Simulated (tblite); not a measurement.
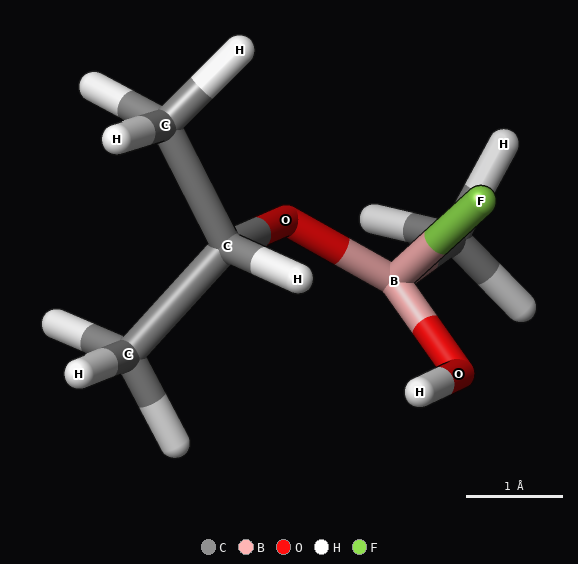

*The structure as given in the input (stick view, seen at a tilt).*

## Geometry relaxation, with input and output: C4H11BFO2 (charge −1) (part 1 of 2)

- system: C4H11BFO2, charge −1, SMILES CC(C)O[B-](C)(O)F
- method: GFN2-xTB geometry optimisation, gas phase (tblite 0.8.0)

## Input
```
{"job": {"kind": "relax", "xc": "GFN2-xTB", "basis": "xTB"}, "charge": -1, "multiplicity": 1}
C      2.679800     1.052100     0.322800
B      1.504100     0.027400     0.048500
O      1.860400    -1.272300    -0.270800
O      0.216400     0.447200     0.205700
C     -0.923100    -0.386400     0.042300
C     -2.015700     0.089400     0.970400
C     -1.352100    -0.326600    -1.436600
H      2.806900     1.205300     1.419600
H      3.634200     0.717400    -0.086100
H      2.399900     2.042600    -0.079900
H      1.084500    -1.860300    -0.382000
H     -0.687600    -1.440200     0.297900
H     -2.278900     1.139400     0.776800
H     -1.651900     0.034200     2.012500
H     -2.917000    -0.509000     0.878000
H     -2.252800    -0.950200    -1.570900
H     -1.588000     0.710200    -1.706900
H     -0.559200    -0.704300    -2.096800
F      1.526500    -0.639300     1.403100
```

The first line tells a small driver script what to run in tblite; the rest is the geometry in Å.

Machine: 1 CPU thread, shared host.

Launch command:
```bash
OMP_NUM_THREADS=1 python <driver script> task.json out
```

## Output
```
step      E/eV     max force
  0    -774.89833   10.395
  1    -776.98982    3.848
  2    -777.56264    2.287
  3    -777.83966    1.195
  4    -777.90195    1.038
  5    -777.97165    0.525
  6    -777.99873    0.402
  7    -778.01838    0.540
  8    -778.04125    0.512
  9    -778.06269    0.409
 10    -778.07505    0.289
 11    -778.08413    0.256
 12    -778.09212    0.295
 13    -778.09766    0.210
 14    -778.10097    0.130
 15    -778.10283    0.115
 16    -778.10442    0.101
 17    -778.10603    0.095
 18    -778.10707    0.070
 19    -778.10765    0.064
 20    -778.10807    0.057
 21    -778.10853    0.054
 22    -778.10900    0.066
 23    -778.10947    0.058
 24    -778.10999    0.071
 25    -778.11061    0.072
 26    -778.11128    0.066
 27    -778.11182    0.064
 28    -778.11222    0.074
 29    -778.11258    0.062
 30    -778.11296    0.046
 31    -778.11335    0.044
 32    -778.11375    0.054
 33    -778.11420    0.059
 34    -778.11472    0.056
 35    -778.11520    0.051
 36    -778.11557    0.037
 37    -778.11588    0.043
 38    -778.11623    0.059
 39    -778.11669    0.064
 40    -778.11715    0.051
 41    -778.11748    0.038
 42    -778.11772    0.035
 43    -778.11799    0.039
 44    -778.11836    0.048
 45    -778.11877    0.042
 46    -778.11913    0.040
 47    -778.11945    0.039
 48    -778.11980    0.039
 49    -778.12020    0.071
 50    -778.12065    0.057
 51    -778.12113    0.080
 52    -778.12168    0.053
 53    -778.12242    0.063
 54    -778.12326    0.095
 55    -778.12406    0.077
 56    -778.12478    0.072
 57    -778.12535    0.057
 58    -778.12580    0.043
 59    -778.12623    0.058
 60    -778.12685    0.054
 61    -778.12738    0.056
 62    -778.12803    0.069
 63    -778.12876    0.076
 64    -778.12957    0.070
 65    -778.13042    0.079
 66    -778.13134    0.075
 67    -778.13237    0.072
 68    -778.13349    0.087
 69    -778.13451    0.107
 70    -778.13494    0.106
 71    -778.13565    0.053
 72    -778.13595    0.034
 73    -778.13621    0.034
 74    -778.13636    0.041
 75    -778.13648    0.022
 76    -778.13654    0.018
 77    -778.13659    0.020
 78    -778.13665    0.032
 79    -778.13673    0.036
 80    -778.13682    0.026
 81    -778.13691    0.018
 82    -778.13698    0.019
 83    -778.13706    0.022
 84    -778.13713    0.018
 85    -778.13718    0.013
 86    -778.13721    0.012
 87    -778.13724    0.014
 88    -778.13728    0.015
 89    -778.13733    0.016
 90    -778.13739    0.018
 91    -778.13746    0.025
 92    -778.13755    0.029
 93    -778.13768    0.032
 94    -778.13784    0.035
 95    -778.13803    0.040
 96    -778.13827    0.048
 97    -778.13859    0.050
 98    -778.13904    0.063
 99    -778.13962    0.066
100    -778.14025    0.049
101    -778.14075    0.044
102    -778.14063    0.099
103    -778.14075    0.101
104    -778.14114    0.020
105    -778.14122    0.017
106    -778.14131    0.034
107    -778.14136    0.017
108    -778.14142    0.010
```

## Trajectory as extended XYZ (Å, eV, eV/Å), 12 of the 109 frames kept, from step=0 to step=108
```
19
Properties=species:S:1:pos:R:3:forces:R:3 step=0 energy=-774.89833
C     2.6798    1.0521    0.3228    0.4730   1.9210  -0.4090
B     1.5041    0.0274    0.0485    1.1510  -2.1210   4.0890
O     1.8604   -1.2723   -0.2708    1.2160  -4.2280  -9.4180
O     0.2164    0.4472    0.2057   -4.1160   1.9660  -2.0250
C    -0.9231   -0.3864    0.0423    1.3740   0.5780  -0.4920
C    -2.0157    0.0894    0.9704   -0.1920   0.5830   0.8110
C    -1.3521   -0.3266   -1.4366   -0.5070  -0.2960  -0.0990
H     2.8069    1.2053    1.4196   -0.1100  -0.2570  -0.8720
H     3.6342    0.7174   -0.0861   -0.0930   0.2120  -0.0220
H     2.3999    2.0426   -0.0799    0.5030  -0.1150  -0.0650
H     1.0845   -1.8603   -0.3820    0.7770   0.5850   0.1390
H    -0.6876   -1.4402    0.2979    0.0390   0.1490   0.0180
H    -2.2789    1.1394    0.7768    0.1670  -0.2930  -0.0510
H    -1.6519    0.0342    2.0125   -0.1440  -0.0120  -0.5240
H    -2.9170   -0.5090    0.8780   -0.0790  -0.1660  -0.0480
H    -2.2528   -0.9502   -1.5709    0.2350   0.2150  -0.1170
H    -1.5880    0.7102   -1.7069    0.1070  -0.3010   0.0390
H    -0.5592   -0.7043   -2.0968   -0.2180   0.1930   0.3010
F     1.5265   -0.6393    1.4031   -0.5840   1.3880   8.7480
19
Properties=species:S:1:pos:R:3:forces:R:3 step=10 energy=-778.07505
C     2.6924    1.0556    0.3671   -0.1500  -0.0580  -0.0600
B     1.5277   -0.1045    0.3599    0.1580  -0.1730   0.1690
O     1.8084   -1.1918   -0.5743    0.1690  -0.0520  -0.1250
O     0.1866    0.5060    0.1210    0.0560  -0.0200   0.1230
C    -0.9037   -0.3437    0.0099   -0.0180   0.1050   0.0480
C    -2.0122    0.1141    0.9685   -0.0920  -0.0190   0.0350
C    -1.4025   -0.3426   -1.4484    0.0510   0.0200   0.0360
H     2.9141    1.3094    1.4031    0.0810   0.0660  -0.0930
H     3.6144    0.7377   -0.1192   -0.0630  -0.1300   0.0980
H     2.3644    1.9571   -0.1429   -0.1060   0.0530   0.0300
H     1.1840   -1.9021   -0.4171    0.0860   0.0880   0.0270
H    -0.6447   -1.3855    0.2927   -0.0180   0.1140  -0.0550
H    -2.2832    1.1486    0.7674    0.0430  -0.0070  -0.0210
H    -1.6517    0.0389    1.9904    0.0480   0.0590   0.0110
H    -2.8933   -0.5148    0.8623   -0.1140  -0.0560  -0.0290
H    -2.2880   -0.9626   -1.6002    0.0360  -0.0120   0.1020
H    -1.6255    0.6833   -1.7353   -0.0280  -0.0240  -0.0240
H    -0.5914   -0.7045   -2.0733   -0.0070  -0.0030  -0.0900
F     1.4908   -0.7220    1.7157   -0.1310   0.0510  -0.1840
19
Properties=species:S:1:pos:R:3:forces:R:3 step=20 energy=-778.10807
C     2.6785    1.0476    0.3789    0.0040   0.0120   0.0150
B     1.5386   -0.1239    0.3865    0.0000  -0.0100  -0.0170
O     1.8555   -1.1734   -0.5876   -0.0030   0.0130   0.0230
O     0.1983    0.5088    0.1481    0.0200  -0.0270   0.0170
C    -0.8981   -0.3246    0.0138   -0.0040   0.0060   0.0110
C    -2.0215    0.1218    0.9650   -0.0120   0.0110   0.0110
C    -1.3967   -0.3318   -1.4443   -0.0090  -0.0130   0.0050
H     2.9447    1.3551    1.3889   -0.0130  -0.0190   0.0040
H     3.5832    0.6974   -0.1157   -0.0130   0.0260   0.0150
H     2.3189    1.9269   -0.1509    0.0120  -0.0190  -0.0110
H     1.2474   -1.8961   -0.4320    0.0340  -0.0340  -0.0310
H    -0.6449   -1.3684    0.2846   -0.0070   0.0190   0.0020
H    -2.2933    1.1544    0.7581    0.0030   0.0130  -0.0210
H    -1.6576    0.0581    1.9867    0.0040   0.0270   0.0130
H    -2.9020   -0.5126    0.8585   -0.0010  -0.0090  -0.0210
H    -2.2737   -0.9711   -1.5508   -0.0150  -0.0050  -0.0220
H    -1.6465    0.6819   -1.7523   -0.0140  -0.0130   0.0330
H    -0.6008   -0.6969   -2.0888    0.0030   0.0100   0.0110
F     1.4566   -0.7766    1.7008    0.0110   0.0110  -0.0380
19
Properties=species:S:1:pos:R:3:forces:R:3 step=29 energy=-778.11258
C     2.6726    1.0456    0.3807    0.0240   0.0160   0.0220
B     1.5434   -0.1356    0.3773    0.0010   0.0010   0.0010
O     1.8809   -1.1718   -0.6053   -0.0350   0.0240   0.0100
O     0.2028    0.4980    0.1499    0.0130  -0.0240  -0.0080
C    -0.9009   -0.3262    0.0239   -0.0020  -0.0090  -0.0030
C    -2.0269    0.1368    0.9630   -0.0080   0.0090   0.0090
C    -1.4038   -0.3337   -1.4325    0.0040  -0.0110  -0.0110
H     2.9212    1.3509    1.3957   -0.0070   0.0070   0.0010
H     3.5870    0.7033   -0.1008   -0.0020   0.0200   0.0090
H     2.3144    1.9229   -0.1542    0.0090  -0.0280   0.0070
H     1.3042   -1.9224   -0.4631   -0.0070   0.0100   0.0150
H    -0.6546   -1.3686    0.3021   -0.0020  -0.0040   0.0020
H    -2.3000    1.1644    0.7341   -0.0020   0.0110  -0.0230
H    -1.6736    0.0958    1.9893    0.0050  -0.0030   0.0130
H    -2.9017   -0.5048    0.8529   -0.0180   0.0120   0.0250
H    -2.2722   -0.9834   -1.5498    0.0020  -0.0070   0.0100
H    -1.6699    0.6803   -1.7257   -0.0010  -0.0150  -0.0050
H    -0.6014   -0.6802   -2.0781    0.0060   0.0120  -0.0180
F     1.4650   -0.7947    1.6881    0.0190  -0.0200  -0.0560
19
Properties=species:S:1:pos:R:3:forces:R:3 step=39 energy=-778.11669
C     2.6709    1.0463    0.3918    0.0240   0.0260   0.0100
B     1.5528   -0.1476    0.3577   -0.0130   0.0250  -0.0030
O     1.8807   -1.1600   -0.6536   -0.0580   0.0110   0.0250
O     0.2040    0.4841    0.1597    0.0190  -0.0200   0.0050
C    -0.9055   -0.3335    0.0326    0.0050   0.0010  -0.0030
C    -2.0316    0.1557    0.9602   -0.0010   0.0150   0.0100
C    -1.4071   -0.3442   -1.4249    0.0020  -0.0010  -0.0060
H     2.8886    1.3538    1.4145   -0.0320  -0.0020  -0.0330
H     3.6057    0.7235   -0.0645   -0.0220  -0.0120   0.0100
H     2.3159    1.9193   -0.1529    0.0050  -0.0310   0.0270
H     1.3407   -1.9286   -0.4683    0.0150   0.0040  -0.0360
H    -0.6711   -1.3762    0.3201    0.0120   0.0060   0.0030
H    -2.2986    1.1771    0.6989   -0.0040   0.0240  -0.0050
H    -1.6805    0.1450    1.9880    0.0210  -0.0060   0.0120
H    -2.9136   -0.4798    0.8737    0.0080  -0.0120  -0.0100
H    -2.2606   -1.0135   -1.5444    0.0090   0.0020   0.0050
H    -1.6982    0.6658   -1.7078   -0.0080  -0.0130  -0.0180
H    -0.5993   -0.6629   -2.0784    0.0100  -0.0100   0.0180
F     1.4934   -0.8476    1.6453    0.0070  -0.0070  -0.0110
19
Properties=species:S:1:pos:R:3:forces:R:3 step=49 energy=-778.12020
C     2.6595    1.0429    0.4038    0.0230   0.0210   0.0050
B     1.5484   -0.1535    0.3349    0.0080   0.0190  -0.0080
O     1.8526   -1.1335   -0.7178   -0.0330  -0.0220   0.0280
O     0.2030    0.4862    0.1816    0.0090  -0.0110  -0.0200
C    -0.9071   -0.3275    0.0444   -0.0060  -0.0020   0.0060
C    -2.0300    0.1804    0.9620   -0.0240   0.0120   0.0140
C    -1.3993   -0.3586   -1.4161    0.0000  -0.0070   0.0010
H     2.8274    1.3517    1.4350    0.0060  -0.0060  -0.0300
H     3.6122    0.7206   -0.0131   -0.0010   0.0210   0.0120
H     2.3197    1.9142   -0.1521    0.0240  -0.0280  -0.0070
H     1.3653   -1.9321   -0.5100    0.0220   0.0570  -0.0360
H    -0.6798   -1.3685    0.3434    0.0210   0.0030   0.0080
H    -2.2953    1.1964    0.6786   -0.0130   0.0200   0.0080
H    -1.6710    0.1904    1.9873   -0.0070   0.0000   0.0130
H    -2.9113   -0.4568    0.8917   -0.0210  -0.0140  -0.0020
H    -2.2337   -1.0529   -1.5275    0.0130  -0.0030  -0.0230
H    -1.7198    0.6372   -1.7185    0.0150  -0.0070   0.0160
H    -0.5769   -0.6634   -2.0580   -0.0050  -0.0170   0.0120
F     1.5225   -0.8966    1.5979   -0.0320  -0.0340   0.0020
```

Timing: the GFN2-xTB geometry optimisation behind this (19 atoms in its input) took 1.1 s of wall time on one thread of Intel Xeon Platinum 8488C. The machine was shared with other jobs, which can slow a run.
